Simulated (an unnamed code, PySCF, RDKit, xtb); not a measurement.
**C3H5LiO: a search for the lowest isomer**

Given the formula C3H5LiO and nothing else, which arrangement of the atoms is the most stable in the gas at 298.15 K, and what are its properties?

The funnel: GFN2-xTB relaxations, single points with a density functional, relaxations at B3LYP-D3(BJ)/def2-SVP, harmonic vibrations, and a last energy at a higher level. All values are calculated.

4 further runs of the same task are left out: 4 set aside as unsound or not needed.

### 1 Drawing up candidates

A program enumerates the bonding patterns with one Lewis structure each (two rings at most, one unusual centre or charged pair), with their diastereomers. O–O, O–halogen and N–halogen bonds and N–N–N chains are not drawn. That gives 35 candidates.

c005 [Li][O]C1CC1; c022 [Li]/[C](C)=C/O; c045 [Li][CH]1COC1; c076 [Li][C@H](O)C=C; c105 [Li]/[C](O)=C\C; c122 [Li][C@@H]1CCO1; c201 [Li][C](=C)OC; c219 [Li]/[C](O)=C/C; c283 [Li][C@H]1C[C@@H]1O; c390 [Li][CH2]C(C)=O; c430 [Li]/[CH]=C/CO; c434 [Li][C@H](C)C=O; c454 [Li][CH2]OC=C; c461 [Li][C](=C)CO; c595 [Li][C@]1(C)CO1; c599 [Li]/[CH]=C/OC; c603 [Li][C](=O)CC; c627 [Li][C@H]1O[C@@H]1C; c632 [Li][O]/C=C\C; c646 [Li][CH2]C(=C)O; c666 [Li][CH2][C@@H]1CO1; c687 [Li][C@@H]1O[C@@H]1C; c688 [Li][O]C(=C)C; c728 [Li][O]/C=C/C; c742 [Li][C@@H]1C[C@@H]1O; c780 [Li]/[CH]=C(/C)O; c786 [Li][CH2]/C=C\O; c830 [Li][CH2]CC=O; c860 [Li]/[CH]=C\OC; c910 [Li][C]1(O)CC1; c915 [Li][O]CC=C; c917 [Li][CH2]/C=C/O; c924 [Li]/[C](C)=C\O; c970 [Li]/[CH]=C\CO; c995 [Li]/[CH]=C(\C)O.

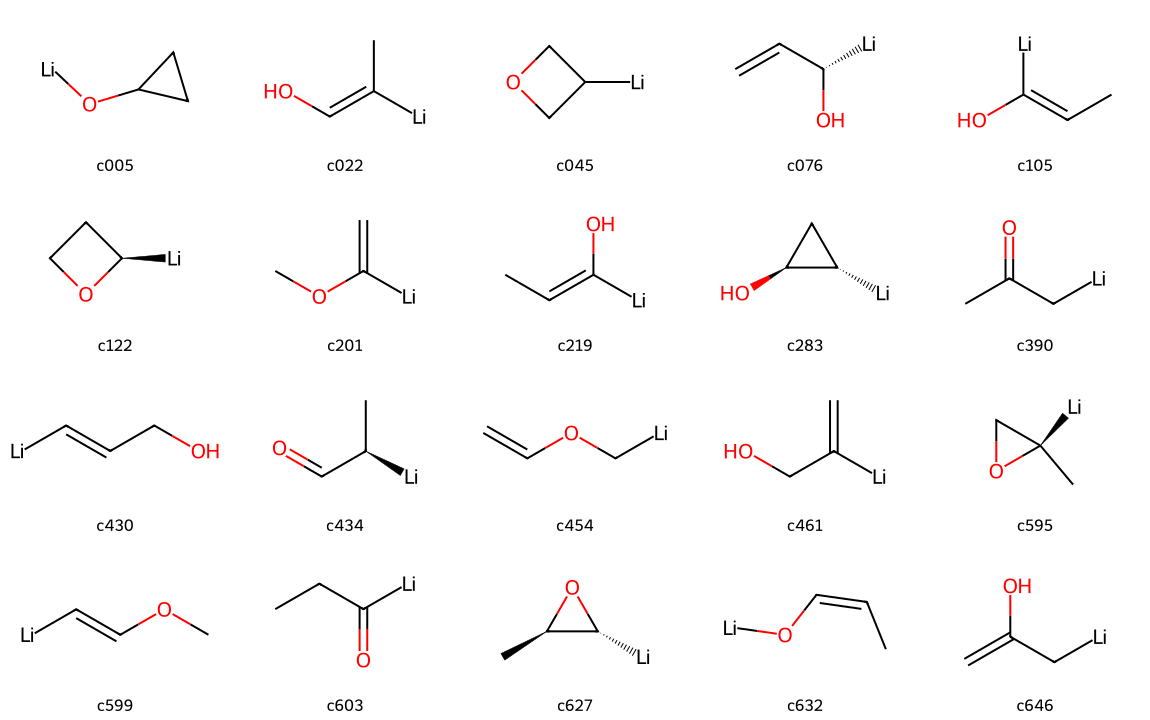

Structural formulas of the candidates (the first 20).

Candidates are built by distance geometry, with a force field where one applies, in up to four conformers (letters a to d). 6 starts with atoms placed at random are added, to find patterns that the rules miss.

### 2 Search with GFN2-xTB

All 64 starts are relaxed the same way. One of them, c390b (enumerated, embedded by distance geometry and UFF), in full:

start.xyz reads:

```xyz
10
c390b
C     -0.077721     1.752505    -0.970378
C     -0.091334     0.267853    -0.882315
C     -1.394060    -0.472112    -0.721568
Li     0.808113     2.251778    -2.712271
O      0.995094    -0.333219    -0.887774
H      0.522443     2.194765    -0.115688
H     -1.110083     2.191293    -0.972541
H     -2.259618     0.193795    -0.665738
H     -1.513559    -1.201681    -1.526166
H     -1.339709    -1.088190     0.238165
```

Launch:

```sh
$ xtb start.xyz --gfn 2 --opt
```

What it wrote (excerpt; [...] marks lines left out):

```text
* xtb version 6.7.1
[...]
          :  # basis functions                  25          :
[...]
          :  # electrons                        24          :
[...]
          :  Hamiltonian                  GFN2-xTB          :
[...]
          :  net charge                          0          :
          :  unpaired electrons                  0          :
[...]
   *** convergence criteria satisfied after 12 iterations ***
[...]
   *** GEOMETRY OPTIMIZATION CONVERGED AFTER 33 ITERATIONS ***
[...]
   *** convergence criteria satisfied after 3 iterations ***
[...]
         ::                     SUMMARY                     ::
         :::::::::::::::::::::::::::::::::::::::::::::::::::::
         :: total energy             -13.319438293842 Eh    ::
         :: gradient norm              0.000284365694 Eh/a0 ::
         :: HOMO-LUMO gap              2.449483517714 eV    ::
         ::.................................................::
         :: SCC energy               -13.502311840011 Eh    ::
         :: -> isotropic ES            0.077273275302 Eh    ::
         :: -> anisotropic ES          0.009625106937 Eh    ::
         :: -> anisotropic XC          0.002558885504 Eh    ::
         :: -> dispersion             -0.004777632803 Eh    ::
         :: repulsion energy           0.182873546169 Eh    ::
         :: add. restraining           0.000000000000 Eh    ::
         :: total charge              -0.000000000000 e     ::
         :::::::::::::::::::::::::::::::::::::::::::::::::::::
[...]
        12        2.0000           -0.3175986              -8.6423 (HOMO)
        13                         -0.2275817              -6.1928 (LUMO)
[...]
          | TOTAL ENERGY              -13.319438293842 Eh   |
          | GRADIENT NORM               0.000284365694 Eh/α |
          | HOMO-LUMO GAP               2.449483517714 eV   |
           -------------------------------------------------
[...]
```

### 3 What the search left

64 of the 64 relaxations converged; 18 ended on a minimum already found. 46 distinct structures remain, the lowest 22 here:

```tsv
label	start	SMILES after	spin	energy (kcal/mol)	note
c390b	drawn	[Li][O]C(=C)C	singlet	0.0	bonds changed
c688a	drawn	[Li][O]C(=C)C	singlet	0.6	
c434a	drawn	[Li][O][CH][CH][CH3] ‡	singlet	2.4	bonds changed
c632b	drawn	[Li][O]/C=C\C	singlet	2.9	
c830c	drawn	[Li][O]C1CC1	singlet	5.9	bonds changed
c915a	drawn	[Li][O]CC=C	singlet	16.4	
c038	random	[O][C]1[LiH][CH3][CH]1 ‡	singlet	17.5	
c603c	drawn	[CH3][CH2][C]1[Li][O]1 ‡	singlet	34.7	bonds changed
c687a	drawn	[CH3][CH]1[CH]2[Li][O]12 ‡	singlet	37.9	bonds changed
c830a	drawn	[CH2]1[CH2][CH]2[O][Li]12 ‡	singlet	38.4	bonds changed
c646b	drawn	[CH2][C]12[CH2][Li]1[OH]2 ‡	singlet	39.0	bonds changed
c053	random and drawn	[CH3][C]12[Li][O]1[CH2]2 ‡	singlet	39.4	
c105a	drawn	[CH3][CH][C]1[Li][OH]1 ‡	singlet	39.9	bonds changed
c666a	drawn	[Li]1[CH2][CH]2[CH2][O]12 ‡	singlet	40.3	bonds changed
c627a	drawn	[CH3][CH]1[CH]2[Li][O]12 ‡	singlet	41.6	bonds changed
c742a	drawn	[Li]1[OH][CH]2[CH2][CH]12 ‡	singlet	42.6	bonds changed
c910a	drawn	[Li]1[OH][C]12[CH2][CH2]2 ‡	singlet	42.7	bonds changed
c786b	drawn	[Li]1[CH2][CH][CH][OH]1 ‡	singlet	43.4	bonds changed
c122a	drawn	[Li]1[CH]2[CH2][CH2][O]12 ‡	singlet	46.4	bonds changed
c860a	drawn	[CH3][O]1[Li][CH][CH]1 ‡	singlet	47.5	bonds changed
c201b	drawn	[CH2][C]1[Li][O]1[CH3] ‡	singlet	47.9	bonds changed
c461a	drawn	[CH2][C]1[Li][OH][CH2]1 ‡	singlet	48.2	bonds changed
```

‡ marks the bonded skeleton alone, with all bonds drawn single: no Lewis structure was assigned that passes a check against the bond lengths.

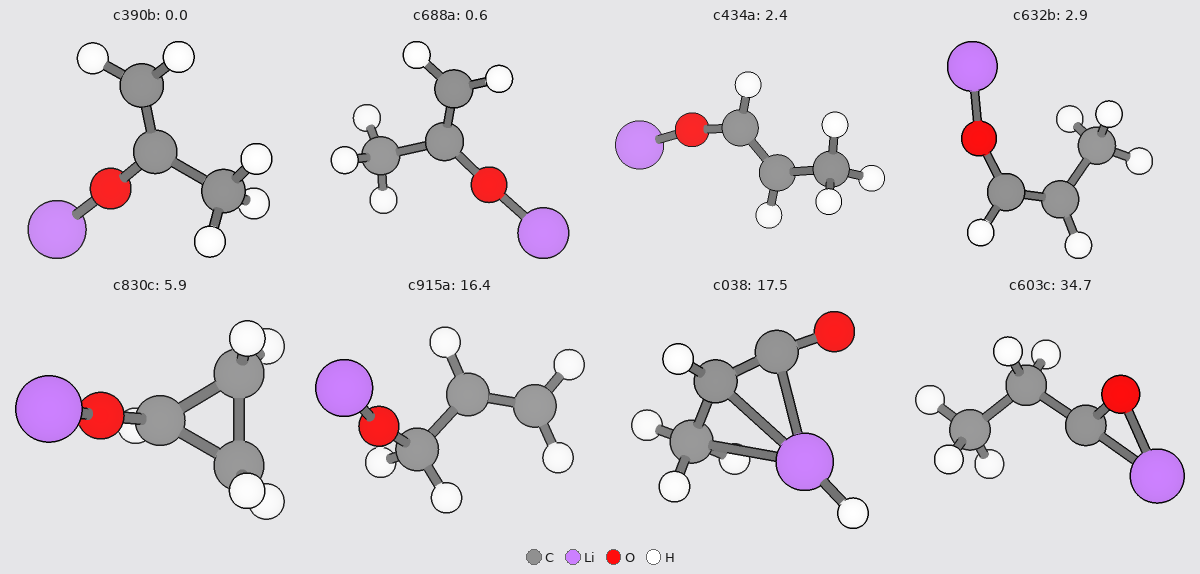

The 8 lowest minima that did not fall apart, with their GFN2-xTB energies in kcal/mol.

### 4 Second filter: single points

A choice of the minima (the low ones first, few conformers of a pattern, up to a cap) and the lowest that fell apart get a single point at r2SCAN-D4/def2-SVP on the tight-binding geometry, and one at HF/STO-3G for comparison. The lowest singlets are also tried as triplets at the same geometry (label ending in t). The first, c390b:

input.yaml reads:

```yaml
crystal:
  periodic: [false, false, false]
  atoms:
    - {symbol: C, position_ang: [-0.663302, 1.972669, -0.549317]}
    - {symbol: C, position_ang: [-0.354033, 0.752757, -0.983570]}
    - {symbol: C, position_ang: [-1.271623, -0.427951, -0.766890]}
    - {symbol: Li, position_ang: [2.096264, 0.194595, -2.386889]}
    - {symbol: O, position_ang: [0.772173, 0.474451, -1.632227]}
    - {symbol: H, position_ang: [0.005468, 2.801951, -0.711982]}
    - {symbol: H, position_ang: [-1.580450, 2.170650, -0.027082]}
    - {symbol: H, position_ang: [-2.184744, -0.125513, -0.264436]}
    - {symbol: H, position_ang: [-1.519075, -0.876912, -1.728758]}
    - {symbol: H, position_ang: [-0.761113, -1.179911, -0.165122]}
basis:
  gaussian:
    orbitals: def2-SVP
hamiltonian:
  xc: {name: r2SCAN}
  dispersion: d4
scf:
  lower_state_search: "off"
```

Launch:

```sh
$ dft run input.yaml --threads 1 --pin off --max-ram 2610MiB --events-out events.jsonl --progress --plain --runs-dir runs
```

What it wrote (excerpt; [...] marks lines left out):

```text
Warning: RAYON_NUM_THREADS=1 ignored (pool sized by the plan → 1); use --threads N
Functional definition: r2SCAN
  name "r2SCAN"
[...]
1043 factors; their error is unknown
[...]
mean field -5437.57373435 eV, -199.8271490175 hartree, gradient 5.1e-6 eV, S^2 0.000000; 0 other end points of the search recorded, 0 dependent functions left out
reference -5437.57374875 eV, -199.8271495466 hartree; 17, 17 occupied and 73, 73 virtual orbitals, 1043 factors
Total energy: -5437.61762661 eV, -199.8287620285 hartree
Checks for a lower state left out: stability, starts, cluster_reference, orbital_swaps, neighbouring_geometries, increment
```

Wall time 3.3 s (1 thread of Arm Neoverse V2, shared host).

Relative energies in kcal/mol, each column from its lowest structure that stays in one piece:

```tsv
label	SMILES	spin	GFN2-xTB	HF/STO-3G	r2SCAN-D4/def2-SVP
c390b	[Li][O]C(=C)C	singlet	0.0	0.0	0.0
c688a	[Li][O]C(=C)C	singlet	0.6	1.3	2.4
c632b	[Li][O]/C=C\C	singlet	2.9	5.7	3.5
c434a	[Li][O][CH][CH][CH3] ‡	singlet	2.4	2.5	3.8
c830c	[Li][O]C1CC1	singlet	5.9	5.2	17.8
c915a	[Li][O]CC=C	singlet	16.4	14.2	18.1
c038	[O][C]1[LiH][CH3][CH]1 ‡	singlet	17.5	72.6	72.5
c632bt	[Li][O]/C=C\C	triplet	–	–	73.1
c390bt	[Li][O]C(=C)C	triplet	–	–	73.8
```

‡ marks the bonded skeleton alone, with all bonds drawn single: no Lewis structure was assigned that passes a check against the bond lengths.

### 5 Third filter: density-functional geometries

6 candidates are relaxed at B3LYP-D3(BJ)/def2-SVP (chosen among the lowest in one piece). The first, c390b:

Changes to input.yaml since step 4:

```diff
@@ -14,8 +14,5 @@
 basis:
-  gaussian:
-    orbitals: def2-SVP
-hamiltonian:
-  xc: {name: r2SCAN}
-  dispersion: d4
-scf:
-  lower_state_search: "off"
+  gaussian: {orbitals: def2-SVP}
+hamiltonian: {xc: {name: B3LYP}, dispersion: d3bj}
+scf: {lower_state_search: "off"}
+relax: {f_tol: 0.003}
```

Launch:

```sh
$ dft run input.yaml --threads 1 --pin off --max-ram 2610MiB --events-out events.jsonl --progress --plain --runs-dir runs
```

What it wrote (excerpt; [...] marks lines left out):

```text
Warning: RAYON_NUM_THREADS=1 ignored (pool sized by the plan → 1); use --threads N
[...]
Functional definition: B3LYP
  name "B3LYP"
[...]
1055 factors; integrals over basis functions are off by at most 2.6e-4 eV
[...]
mean field -5441.12874114 eV, -199.9577931073 hartree, gradient 2.9e-6 eV, S^2 0.000000; 0 other end points of the search recorded, 0 dependent functions left out
[...]
Atom 6 at    -1.608891     2.185713    -0.022061 Å, force    -0.001606     0.001305     0.000902 eV/Å
Atom 7 at    -2.189881    -0.151525    -0.234994 Å, force     0.001545     0.000736    -0.000258 eV/Å
Atom 8 at    -1.537094    -0.872248    -1.739358 Å, force     0.000497     0.000014    -0.000430 eV/Å
Atom 9 at    -0.742801    -1.206285    -0.191908 Å, force     0.000706    -0.000657    -0.000883 eV/Å
Dipole moment:     1.061001    -0.455395    -0.647677 e Å
Checks for a lower state left out: stability, starts, cluster_reference, orbital_swaps, neighbouring_geometries, increment
```

Run time: 25 s. Hardware: 1 thread of Arm Neoverse V2, shared host.

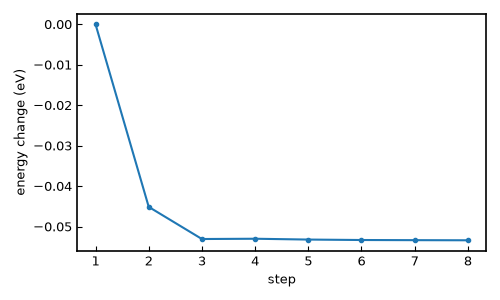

Energy along the run, all evaluated steps.

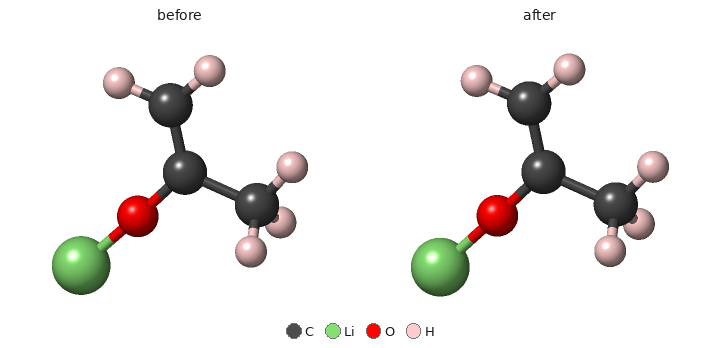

Before and after, at one scale.

After the run. Bond lengths: C1–C2 1.353 Å, C2–C3 1.514 Å, C2–O5 1.320 Å, Li4–O5 1.590 Å, C1–H6 1.093 Å, C1–H7 1.091 Å, C3–H8 1.100 Å, C3–H9 1.104 Å, C3–H10 1.104 Å. Some angles: C1–C2–C3 121.6°, C1–C2–O5 124.1°, C3–C2–O5 114.2°, C2–O5–Li4 178.6°, C2–C1–H6 120.5°, C2–C1–H7 121.1°, C2–C3–H8 112.7°, C2–C3–H9 109.9°, C2–C3–H10 109.9°, H6–C1–H7 118.4°.

### 6 Ranking at B3LYP-D3(BJ)/def2-SVP

```tsv
label	spin	r2SCAN-D4/def2-SVP (kcal/mol)	B3LYP-D3(BJ)/def2-SVP, relaxed (kcal/mol)	time	note
c688a	singlet	2.4	0.0	51 s	same minimum as c390b
c390b	singlet	0.0	0.0	25 s	
c632b	singlet	3.5	2.8	38 s	
c434a	singlet	3.8	3.3	31 s	
c915a	singlet	18.1	16.1	31 s	
c830c	singlet	17.8	19.7	23 s
```

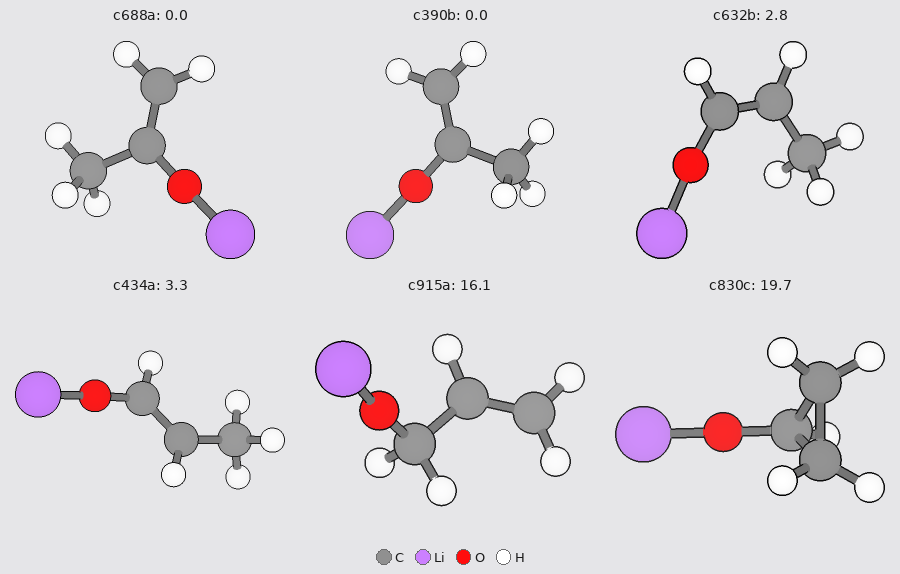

The relaxed structures, with energies at B3LYP-D3(BJ)/def2-SVP in kcal/mol.

### 7 Harmonic analysis of the finalists

The lowest few in one piece go on as finalists (c915a, c830c drop out). Harmonic vibrations at B3LYP-D3(BJ)/def2-SVP test each finalist and give the zero-point energy and the thermal terms. The first, c390b:

input.yaml reads:

```yaml
basis:
  gaussian:
    orbitals: def2-SVP
crystal:
  periodic: [false, false, false]
  atoms:
    - symbol: C
      position_ang: [-0.670535, 1.999557, -0.546766]
    - symbol: C
      position_ang: [-0.347311, 0.760290, -0.983983]
    - symbol: C
      position_ang: [-1.266994, -0.423056, -0.767417]
    - symbol: Li
      position_ang: [2.125591, 0.154858, -2.393316]
    - symbol: O
      position_ang: [0.769967, 0.468552, -1.623906]
    - symbol: H
      position_ang: [0.007514, 2.840929, -0.712564]
    - symbol: H
      position_ang: [-1.608891, 2.185713, -0.022061]
    - symbol: H
      position_ang: [-2.189881, -0.151525, -0.234994]
    - symbol: H
      position_ang: [-1.537094, -0.872248, -1.739358]
    - symbol: H
      position_ang: [-0.742801, -1.206285, -0.191908]
hamiltonian:
  xc: {name: B3LYP}
  dispersion: d3bj
scf:
  lower_state_search: "off"
phonons: {}
```

Launch:

```sh
$ dft run input.yaml --threads 1 --pin off --max-ram 2610MiB --events-out events.jsonl --progress --plain --runs-dir runs
```

What it wrote (excerpt; [...] marks lines left out):

```text
Warning: RAYON_NUM_THREADS=1 ignored (pool sized by the plan → 1); use --threads N
[... 2 set-up lines as earlier in the session ...]
[...]
1056 factors; integrals over basis functions are off by at most 2.8e-4 eV
[...]
mean field -5441.18486793 eV, -199.9598557290 hartree, gradient 3.2e-6 eV, S^2 0.000000; 0 other end points of the search recorded, 0 dependent functions left out
[...]
Atom 9 at    -0.742801    -1.206285    -0.191908 Å, force     0.000646    -0.000739    -0.000845 eV/Å
Dipole moment:     1.061001    -0.455395    -0.647677 e Å
Vibrations: 124.33 149.20 207.91 408.15 517.95 526.54 719.36 770.31 784.81 902.98 1000.47 1050.38 1120.74 1340.12 1391.58 1431.53 1444.89 1457.78 1691.42 3011.77 3073.23 3126.70 3143.37 3241.99 cm⁻¹, zero-point energy 2.023269 eV
Checks for a lower state left out: stability, starts, cluster_reference, orbital_swaps, neighbouring_geometries, increment
```

Run time: 2.7 min. Hardware: 1 thread of Arm Neoverse V2, shared host.

### 8 c632b is a saddle point: moving off it

The lowest mode of c632b is imaginary, 59i cm⁻¹. The structure is pushed 0.25 Å along it and relaxed again.

input.yaml reads:

```yaml
crystal:
  periodic: [false, false, false]
  atoms:
    - {symbol: C, position_ang: [0.374855, 1.092272, -1.554032]}
    - {symbol: C, position_ang: [-0.209728, -0.090971, -1.353245]}
    - {symbol: C, position_ang: [-1.392424, -0.258326, -0.415872]}
    - {symbol: Li, position_ang: [-0.546034, 3.494330, -0.209512]}
    - {symbol: O, position_ang: [0.011562, 2.253301, -0.995401]}
    - {symbol: H, position_ang: [1.233442, 1.158495, -2.266008]}
    - {symbol: H, position_ang: [0.184578, -0.959309, -1.871580]}
    - {symbol: H, position_ang: [-1.895613, -1.250386, -0.586832]}
    - {symbol: H, position_ang: [-1.088182, -0.201853, 0.670337]}
    - {symbol: H, position_ang: [-2.157115, 0.550185, -0.592906]}
basis:
  gaussian: {orbitals: def2-SVP}
hamiltonian: {xc: {name: B3LYP}, dispersion: d3bj}
scf: {lower_state_search: off}
relax: {f_tol: 0.003}
```

Launch:

```sh
$ dft run input.yaml --threads 1 --pin off --max-ram 2610MiB --events-out events.jsonl --progress --plain --runs-dir runs
```

What it wrote (excerpt; [...] marks lines left out):

```text
Warning: RAYON_NUM_THREADS=1 ignored (pool sized by the plan → 1); use --threads N
[...]
[... 2 set-up lines as earlier in the session ...]
[...]
1059 factors; integrals over basis functions are off by at most 3.8e-4 eV
[...]
mean field -5441.00444856 eV, -199.9532254392 hartree, gradient 4.0e-6 eV, S^2 0.000000; 0 other end points of the search recorded, 0 dependent functions left out
[...]
Atom 6 at     0.326285    -0.958915    -1.681638 Å, force     0.000224     0.000105     0.000039 eV/Å
Atom 7 at    -2.187412    -0.835451    -0.912877 Å, force    -0.000364    -0.000232    -0.000105 eV/Å
Atom 8 at    -1.136341    -0.940812     0.506894 Å, force     0.000411    -0.000305     0.000191 eV/Å
Atom 9 at    -1.772264     0.640661    -0.007816 Å, force    -0.000161     0.000418     0.000227 eV/Å
Dipole moment:    -0.310012     1.217957     0.322675 e Å
Checks for a lower state left out: stability, starts, cluster_reference, orbital_swaps, neighbouring_geometries, increment
```

It took 99 s on 1 thread of Arm Neoverse V2, shared host.

The energy changes by -0.36 kcal/mol.

### 9 Thermal terms of the finalists

At 298.15 K and 1 atm, ideal gas, rigid rotor and harmonic oscillator:

```tsv
label	SMILES	spin	point group	lowest mode (cm⁻¹)	zero-point (kcal/mol)	G − E (kcal/mol)
c390b	[Li][O]C(=C)C	singlet	Cs	124	46.7	28.7
c632b	[Li][O]/C=C\C	singlet	Cs	87	46.7	28.3
c434a	[Li][O][CH][CH][CH3] ‡	singlet	Cs	122	46.7	28.7
```

‡ marks the bonded skeleton alone, with all bonds drawn single: no Lewis structure was assigned that passes a check against the bond lengths.

### 10 The final energy

Each finalist gets a single point at CCSD(T)/def2-SVP + MP2/def2-TZVPP - MP2/def2-SVP.

c390b, CCSD(T)/def2-SVP:

input.yaml reads:

```yaml
crystal:
  periodic: [false, false, false]
  atoms:
    - {symbol: C, position_ang: [-0.670535, 1.999557, -0.546766]}
    - {symbol: C, position_ang: [-0.347311, 0.760290, -0.983983]}
    - {symbol: C, position_ang: [-1.266994, -0.423056, -0.767417]}
    - {symbol: Li, position_ang: [2.125591, 0.154858, -2.393316]}
    - {symbol: O, position_ang: [0.769967, 0.468552, -1.623906]}
    - {symbol: H, position_ang: [0.007514, 2.840929, -0.712564]}
    - {symbol: H, position_ang: [-1.608891, 2.185713, -0.022061]}
    - {symbol: H, position_ang: [-2.189881, -0.151525, -0.234994]}
    - {symbol: H, position_ang: [-1.537094, -0.872248, -1.739358]}
    - {symbol: H, position_ang: [-0.742801, -1.206285, -0.191908]}
basis:
  gaussian:
    orbitals: def2-SVP
correlation:
  method: ccsd_t
  frozen_orbitals: {H: 0, O: 1, C: 1, Li: 0}
```

Launch:

```sh
$ dft run input.yaml --threads 1 --pin off --max-ram 2610MiB --events-out events.jsonl --progress --plain --runs-dir runs
```

What it wrote (excerpt; [...] marks lines left out):

```text
Warning: RAYON_NUM_THREADS=1 ignored (pool sized by the plan → 1); use --threads N
Functional definition: HF
  name "HF"
[...]
957 factors; integrals over basis functions are off by at most 1.4e-3 eV
[...]
mean field -5406.83528406 eV, -198.6975318047 hartree, gradient 1.7e-6 eV, S^2 0.000000; 0 other end points of the search recorded, 0 dependent functions left out
4 core orbitals not correlated: weight in the atoms' cores, before any rotation towards them, 1.000 or more for the frozen orbitals, at most 0.000 for the correlated occupied ones
reference -5406.83528406 eV, -198.6975318047 hartree; 13, 13 occupied and 73, 73 virtual orbitals, 957 factors
second order -16.48828733 eV of doubles, -0.00000000 eV of singles
cycle   1  -16.88986073 eV  change   -4.0e-1 eV  update   1.1e-1
[...]
cycle  10  -17.46160551 eV  change   -2.3e-5 eV  update   2.2e-5
perturbative correction -0.55932086 eV, -0.0205546623 hartree
Total energy: -5424.85621043 eV, -199.3597886336 hartree
```

Run time: 11 s. Hardware: 1 thread of Arm Neoverse V2, shared host.

(Continued in part 2 of 2.)
